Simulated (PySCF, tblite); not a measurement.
**C3H16GeSi3: geometry, infrared bands and NMR shifts**

Wanted: the infrared bands and NMR shifts of C3H16GeSi3 (`C[C@@]([SiH3])([GeH3])C[SiH2][SiH3]`), by calculation.

Programs: tblite 0.8.0 and PySCF 2.14.0, with density-fitted response routines of our own. Each step states its level of theory. These are calculated values for one molecule in the gas phase, unless marked as measured. Atoms are numbered from 0 throughout.

## Step 1: The molecule as given

23 atoms, charge 0, multiplicity 1; geometry from: force field or distance geometry start.

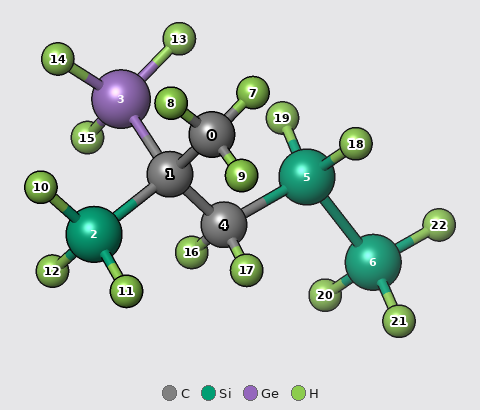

The starting geometry (carbon grey, silicon teal, germanium purple, hydrogen green), atoms numbered; sticks join atoms by distance.

## Step 2: Relaxing the molecule with GFN2-xTB

The job: settings as JSON, then the geometry in Å.

```
{"job": {"kind": "relax", "xc": "GFN2-xTB", "basis": "xTB"}, "charge": 0, "multiplicity": 1}
C     -1.319200    -1.255300     0.947000
C     -1.062300    -0.138600    -0.089300
Si    -2.165000    -0.426600    -1.567400
Ge    -1.556700     1.601400     0.671800
C      0.410100    -0.145700    -0.561400
Si     1.718800     0.082500     0.764300
Si     3.736900     0.080400    -0.201300
H     -0.775100    -1.053500     1.898000
H     -2.405300    -1.305100     1.196700
H     -1.014100    -2.241500     0.554800
H     -3.584600    -0.409300    -1.146400
H     -1.867000    -1.728100    -2.177600
H     -1.957000     0.644700    -2.548600
H     -0.849700     1.799800     2.043400
H     -3.092200     1.642800     0.907700
H     -1.149400     2.722900    -0.288400
H      0.558100     0.673400    -1.308000
H      0.634000    -1.111600    -1.078500
H      1.664700    -1.018700     1.740300
H      1.545700     1.368700     1.463400
H      3.808800     1.185400    -1.164000
H      3.937200    -1.200600    -0.889900
H      4.778800     0.259600     0.843300
```

Command:

```console
OMP_NUM_THREADS=1 python probes_run.py task.json out
```

This one command runs all jobs of the session in turn.

The program printed:

```text
step      E/eV     max force
  0    -589.09763    1.138
  1    -589.18896    0.537
  2    -589.23496    0.395
  3    -589.25638    0.408
  4    -589.28535    0.368
  5    -589.30002    0.235
  6    -589.31153    0.228
  7    -589.32087    0.291
  8    -589.33210    0.378
  9    -589.33992    0.322
 10    -589.34487    0.174
 11    -589.34815    0.202
 12    -589.35078    0.162
 13    -589.35244    0.078
 14    -589.35330    0.056
 15    -589.35394    0.067
 16    -589.35469    0.081
 17    -589.35549    0.075
 18    -589.35617    0.057
 19    -589.35671    0.052
 20    -589.35724    0.061
 21    -589.35784    0.064
 22    -589.35848    0.055
 23    -589.35904    0.043
 24    -589.35950    0.048
 25    -589.35987    0.051
 26    -589.36018    0.043
 27    -589.36044    0.035
 28    -589.36064    0.032
 29    -589.36081    0.029
 30    -589.36095    0.027
 31    -589.36109    0.030
 32    -589.36125    0.037
 33    -589.36140    0.035
 34    -589.36152    0.028
 35    -589.36163    0.028
 36    -589.36174    0.030
 37    -589.36188    0.032
 38    -589.36202    0.031
 39    -589.36212    0.023
 40    -589.36219    0.027
 41    -589.36226    0.023
 42    -589.36234    0.025
 43    -589.36240    0.017
 44    -589.36245    0.017
 45    -589.36250    0.017
 46    -589.36257    0.027
 47    -589.36264    0.028
 48    -589.36270    0.016
 49    -589.36275    0.014
 50    -589.36279    0.015
 51    -589.36284    0.025
 52    -589.36291    0.024
 53    -589.36297    0.015
 54    -589.36302    0.016
 55    -589.36305    0.017
 56    -589.36309    0.023
 57    -589.36313    0.017
 58    -589.36316    0.012
 59    -589.36319    0.012
 60    -589.36322    0.017
 61    -589.36325    0.018
 62    -589.36328    0.012
 63    -589.36330    0.010
 64    -589.36332    0.012
 65    -589.36335    0.021
 66    -589.36340    0.025
 67    -589.36346    0.020
 68    -589.36350    0.012
 69    -589.36353    0.016
 70    -589.36357    0.021
 71    -589.36362    0.024
 72    -589.36367    0.018
 73    -589.36370    0.010
 74    -589.36371    0.010
 75    -589.36374    0.014
 76    -589.36377    0.017
 77    -589.36379    0.015
 78    -589.36381    0.009
```

Step by step: (not every step is listed)

```csv
step,energy from step 0 (eV),largest force (eV/Å)
0,0.0000,1.1376
1,-0.0913,0.5372
2,-0.1373,0.3951
3,-0.1588,0.4082
4,-0.1877,0.3679
5,-0.2024,0.2348
6,-0.2139,0.2279
7,-0.2232,0.2906
8,-0.2345,0.3783
14,-0.2557,0.0560
20,-0.2596,0.0608
26,-0.2626,0.0434
32,-0.2636,0.0366
38,-0.2644,0.0310
44,-0.2648,0.0171
50,-0.2652,0.0150
56,-0.2655,0.0226
62,-0.2657,0.0116
68,-0.2659,0.0122
73,-0.2661,0.0102
74,-0.2661,0.0104
75,-0.2661,0.0142
76,-0.2661,0.0171
77,-0.2662,0.0152
78,-0.2662,0.0093
```

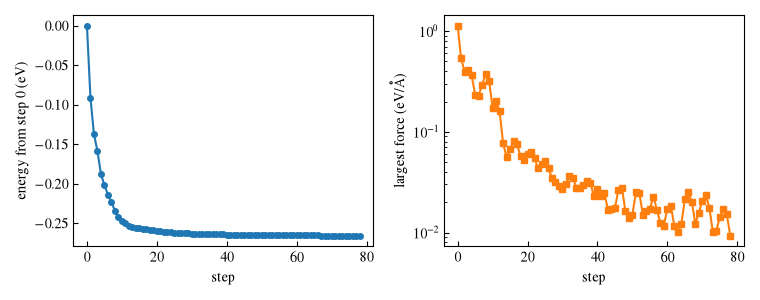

Energy and largest force along the relaxation.

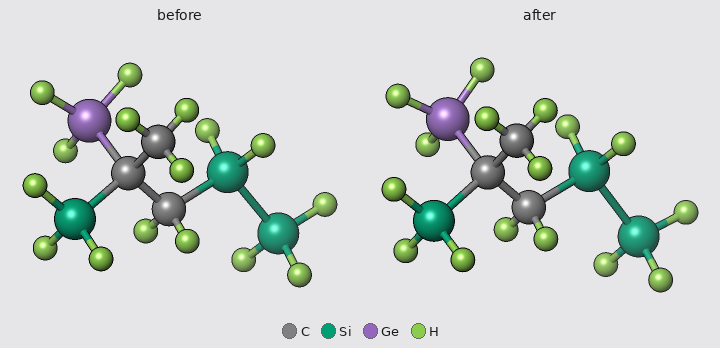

The geometry before (left) and after (right).

Close pairs (by a distance rule), those that changed most:

```csv
bond,before (Å),after (Å),change (Å)
Si5–Si6,2.237,2.309,+0.072
Ge3–H13,1.556,1.503,-0.053
Ge3–H14,1.554,1.502,-0.052
C1–Si2,1.866,1.914,+0.048
C4–Si5,1.877,1.909,+0.033
Ge3–H15,1.532,1.501,-0.030
C1–Ge3,1.962,1.992,+0.029
C0–H8,1.116,1.090,-0.025
```

The end geometry stands in the next job.

## Step 3: Vibrational analysis with GFN2-xTB

The job: settings as JSON, then the geometry in Å.

```
{"job": {"kind": "ir", "xc": "GFN2-xTB", "basis": "xTB"}, "charge": 0, "multiplicity": 1}
C     -1.346965    -1.233661     0.968645
C     -1.076799    -0.148742    -0.067648
Si    -2.173126    -0.444792    -1.608664
Ge    -1.598792     1.612687     0.701123
C      0.388316    -0.162307    -0.511979
Si     1.746625     0.060252     0.811251
Si     3.792384     0.085140    -0.260033
H     -0.792940    -1.043075     1.888817
H     -2.407752    -1.273138     1.217639
H     -1.051581    -2.213759     0.592183
H     -3.587430    -0.452365    -1.230219
H     -1.808727    -1.747921    -2.173612
H     -1.921735     0.607477    -2.596027
H     -1.087384     1.821704     2.099214
H     -3.091584     1.751585     0.794217
H     -1.115071     2.770682    -0.122654
H      0.529931     0.625521    -1.260191
H      0.585450    -1.107463    -1.032360
H      1.658748    -1.036565     1.790471
H      1.473152     1.296044     1.563719
H      3.918529     1.163846    -1.244665
H      4.061273    -1.157521    -0.990271
H      4.900725     0.253354     0.681124
```

The program printed:

```text
mode    cm-1     km/mol
  1     -12.2      0.01
  2      10.9      0.04
  3      58.7      0.11
  4      78.4      0.80
  5     124.4      0.17
  6     135.7      0.49
  7     145.6      0.78
  8     161.9      0.15
  9     216.5      0.24
 10     232.5      0.25
 11     258.1      1.01
 12     265.0      0.77
 13     323.4      3.06
 14     366.0     46.42
 15     429.2     54.51
 16     454.8      4.08
 17     467.1     11.57
 18     470.6     36.23
 19     481.7      9.36
 20     493.2     29.49
 21     545.7     96.23
 22     574.6     49.96
 23     587.3     21.85
 24     683.3    696.70
 25     728.3    155.67
 26     748.0     84.38
 27     767.6    356.96
 28     775.3     40.82
 29     781.2    263.06
 30     782.6    654.66
 31     801.6    367.16
 32     805.3     75.59
 33     818.9    168.94
 34     822.2    129.48
 35     823.6     15.85
 36     854.4     87.87
 37     878.7    125.57
 38     950.8      4.59
 39    1057.6      1.55
 40    1096.5     12.35
 41    1152.9      4.78
 42    1224.8      6.53
 43    1278.0     10.03
 44    1417.1      4.76
 45    1475.5      0.33
 46    1499.1      3.00
 47    1508.9      4.84
 48    1917.7    157.26
 49    2012.4    482.33
 50    2027.0    424.51
 51    2161.1    289.36
 52    2170.5    118.29
 53    2226.6    388.76
 54    2230.9    234.06
 55    2240.7    435.07
 56    2248.3    298.47
 57    2249.8    351.44
 58    2253.8    321.56
 59    2897.1     60.94
 60    2922.3     39.79
 61    2977.5     48.04
 62    2985.9     55.59
 63    2998.1     19.40
```

Which atoms move in the most intense modes:

```csv
cm⁻¹,km/mol,atoms
683,696.7,"H18 37 %, H19 35 %"
768,357.0,"H10 15 %, H12 14 %, H15 12 %, H14 10 %"
783,654.7,"H18 17 %, H11 13 %"
802,367.2,"H11 18 %, H10 17 %, H12 16 %"
2012,482.3,"H13 54 %, H14 38 %"
2027,424.5,"H15 61 %, H14 32 %"
2227,388.8,"H21 64 %, H20 29 %"
2241,435.1,H11 94 %
```

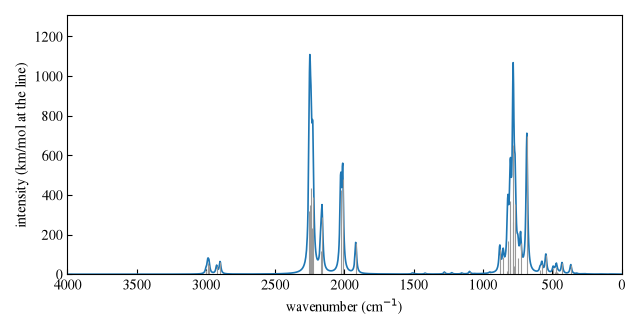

The infrared spectrum from these modes, unscaled. Lines are broadened to a width of 14 cm⁻¹ (Lorentzian).

## Step 4: Nuclear shieldings: PBE0/pcSseg-1

The job, as its differences from that of step 3:

```diff
@@ -1,2 +1,2 @@
-{"job": {"kind": "ir", "xc": "GFN2-xTB", "basis": "xTB"}, "charge": 0, "multiplicity": 1}
+{"job": {"kind": "nmr", "xc": "PBE0", "basis": "pcSseg-1"}, "charge": 0, "multiplicity": 1}
 C     -1.346965    -1.233661     0.968645
```

Level: GIAO PBE0/pcSseg-1 NMR shielding, non-relativistic, gas phase.

The program printed:

```text
coarse grid: 81744 points
cycle   1  E = -3068.2734373894  dE = -5.319e-01  |g| = 9.001e-01  |ddm| = 4.253e+00
cycle   2  E = -3068.2310505984  dE =  4.239e-02  |g| = 9.422e-01  |ddm| = 1.063e+00
cycle   3  E = -3068.3376827960  dE = -1.066e-01  |g| = 1.466e-01  |ddm| = 7.730e-01
cycle   4  E = -3068.3425046929  dE = -4.822e-03  |g| = 5.979e-02  |ddm| = 2.124e-01
cycle   5  E = -3068.3432944008  dE = -7.897e-04  |g| = 6.776e-03  |ddm| = 6.353e-02
cycle   6  E = -3068.3433045737  dE = -1.017e-05  |g| = 1.734e-03  |ddm| = 1.130e-02
cycle   7  E = -3068.3433054840  dE = -9.103e-07  |g| = 3.822e-04  |ddm| = 3.204e-03
final grid: 168392 points
cycle   8  E = -3068.3433741683  dE = -1.052e-07  |g| = 4.345e-04  |ddm| = 3.038e-03
cycle   9  E = -3068.3433741401  dE =  2.819e-08  |g| = 5.586e-04  |ddm| = 9.666e-04
cycle  10  E = -3068.3433742142  dE = -7.409e-08  |g| = 3.897e-05  |ddm| = 5.196e-04
cycle  11  E = -3068.3433742146  dE = -3.911e-10  |g| = 1.396e-05  |ddm| = 6.196e-05
converged SCF energy = -3068.3433742146

GIAO shielding tensors (ppm)
atom      isotropic    diamagn.    paramagn.     s11        s22        s33       span
  0 C      162.017     247.680     -85.662    146.837    156.682    182.533     35.696
  1 C      174.907     247.991     -73.084    161.788    178.996    183.936     22.147
  2 Si     396.498     881.401    -484.903    348.084    365.393    476.016    127.932
  3 Ge    1539.418    2757.526   -1218.109   1424.503   1487.164   1706.586    282.083
  4 C      165.075     254.267     -89.192    146.141    158.509    190.576     44.435
  5 Si     437.612     881.829    -444.217    414.719    427.822    470.295     55.575
  6 Si     467.823     879.787    -411.964    456.893    463.385    483.192     26.300
  7 H       29.853      31.686      -1.833     25.640     28.394     35.525      9.885
  8 H       30.212      31.217      -1.005     25.662     27.763     37.212     11.550
  9 H       30.639      31.587      -0.948     26.815     27.383     37.718     10.903
 10 H       27.657      30.663      -3.006     23.597     25.676     33.699     10.103
 11 H       27.988      30.389      -2.401     24.560     25.966     33.437      8.877
 12 H       27.754      30.441      -2.687     24.190     25.880     33.192      9.003
 13 H       27.822      30.652      -2.830     20.894     24.010     38.563     17.669
 14 H       28.131      30.991      -2.860     21.199     23.326     39.867     18.668
 15 H       28.152      30.920      -2.767     21.711     23.238     39.508     17.797
 16 H       30.314      34.920      -4.606     24.556     30.475     35.912     11.356
 17 H       30.638      34.666      -4.028     24.133     31.431     36.349     12.215
 18 H       27.535      30.465      -2.930     22.976     27.607     32.022      9.046
 19 H       27.597      30.706      -3.109     22.336     28.929     31.526      9.190
 20 H       28.364      28.951      -0.587     24.650     26.719     33.722      9.072
 21 H       28.378      28.853      -0.475     24.688     26.561     33.884      9.196
 22 H       28.316      28.045       0.271     24.621     25.602     34.725     10.104
```

It took 3 min on 1 thread of Intel Xeon at 2.50GHz, shared host; peak memory 1.1 GiB.

Shifts follow as δ = σ(reference) − σ, with reference shieldings (ppm) from runs at the same level and on the same kind of geometry: ¹H TMS 31.72, ¹³C TMS 186.9, ²⁹Si TMS 349.2, ⁷³Ge GeMe4 1331. The references are single molecules in the gas phase. Atoms listed in one row are averaged.

```csv
atoms,environment,σ (ppm),δ (ppm)
C0,methyl carbon,162.0,24.9
C4,sp3 CH2 bonded to Si,165.1,21.8
C1,fully substituted sp3 carbon bonded to Ge and Si,174.9,12.0
H18,"hydrogen on a silicon bonded to C, Si",27.53,4.18
H19,"hydrogen on a silicon bonded to C, Si",27.60,4.12
"H10, H11, H12",hydrogen on a silicon bonded to C,27.80,3.92
"H13, H14, H15",hydrogen on a germanium bonded to C,28.04,3.68
"H20, H21, H22",hydrogen on a silicon bonded to Si,28.35,3.36
"H7, H8, H9",hydrogen on a methyl carbon,30.23,1.48
H16,hydrogen on an sp3 CH2 bonded to Si,30.31,1.40
H17,hydrogen on an sp3 CH2 bonded to Si,30.64,1.08
Si2,"silicon bonded to C, 3 H",396.5,-47.3
Si5,"silicon bonded to C, Si, 2 H",437.6,-88.5
Si6,"silicon bonded to Si, 3 H",467.8,-118.7
Ge3,"germanium bonded to C, 3 H",1539,-208
```

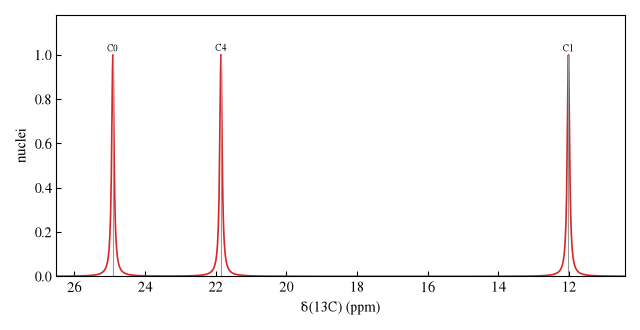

¹³C lines at the computed shifts, without couplings. Lines are broadened to a width of 0.08 ppm (Lorentzian).

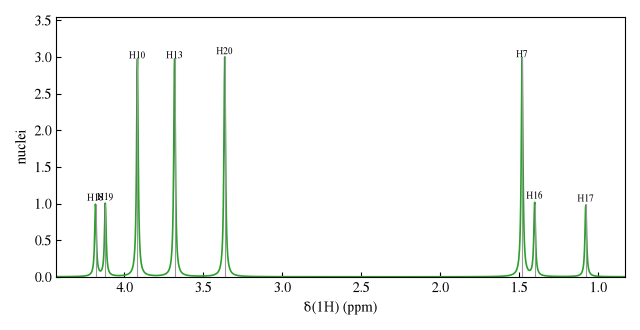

¹H lines at the computed shifts, without couplings. Lines are broadened to a width of 0.01 ppm (Lorentzian).

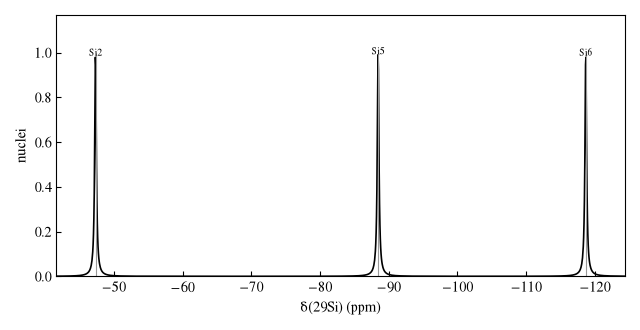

²⁹Si lines at the computed shifts, without couplings. Lines are broadened to a width of 0.29 ppm (Lorentzian).

The run also stored atomic charges by several schemes (e):

```csv
atoms,Mulliken,IAO,Hirshfeld,ESP fit
C0,-0.16,-0.41,-0.12,-0.56
C1,-0.91,-0.41,-0.12,0.13
Si2,0.52,0.58,0.29,0.28
Ge3,0.24,0.43,0.29,0.14
C4,-0.42,-0.51,-0.16,-0.31
Si5,0.31,0.44,0.24,0.29
Si6,0.19,0.28,0.21,0.14
```

ESP fit charges:

C0 -0.56; C1 0.13; Si2 0.28; Ge3 0.14; C4 -0.31; Si5 0.29; Si6 0.14; H7 0.16; H8 0.16; H9 0.16; H10 -0.08; H11 -0.09; H12 -0.09; H13 -0.04; H14 -0.06; H15 -0.05; H16 0.09; H17 0.10; H18 -0.09; H19 -0.09; H20 -0.06; H21 -0.06; H22 -0.06

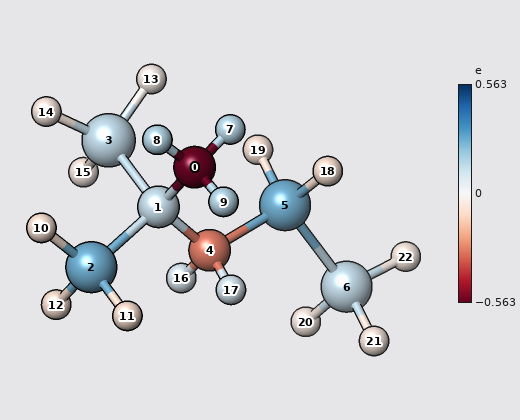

ESP fit charges, as colours on the atoms.

Mayer bond orders: C0–C1 0.99, C1–Si2 0.86, C1–Ge3 0.86, C1–C4 0.98, C4–Si5 0.90, Si5–Si6 0.94.

## Step 5: Summary of results

| quantity | value |
| --- | --- |
| strongest single infrared mode (GFN2-xTB) | 683 cm⁻¹, 697 km/mol |
| zero-point energy (GFN2-xTB) | 98.8 kcal/mol |
| ¹³C shifts against TMS (PBE0/pcSseg-1) | 24.9, 21.8, 12.0 ppm |
| ¹H shifts against TMS (PBE0/pcSseg-1, means over atoms taken as alike) | 4.18, 4.12, 3.92, 3.68, 3.36, 1.48, 1.40, 1.08 ppm |
| ²⁹Si shifts against TMS (PBE0/pcSseg-1) | -47.3, -88.5, -118.7 ppm |
| ⁷³Ge shifts against GeMe4 (PBE0/pcSseg-1) | -208 ppm |

What this shows: Relaxing lowered the energy by 0.266 eV in 78 steps; the close pair that moved most is Si5–Si6, from 2.237 to 2.309 Å. The lowest mode is slightly imaginary (12i cm⁻¹), a soft motion within the noise of the Hessian, so the minimum is not strictly shown. The strongest single mode, at 683 cm⁻¹, moves mainly H18 and H19. GFN2-xTB is a fitted tight-binding method: band positions and strengths are rough. Its intensities can rank the bands wrongly. At PBE0/pcSseg-1: Shielding is most anisotropic at Ge3 (span 282 ppm, paramagnetic term -1218 ppm). Spin-orbit coupling is left out, which matters for shieldings and couplings at and beside the heavy atoms.
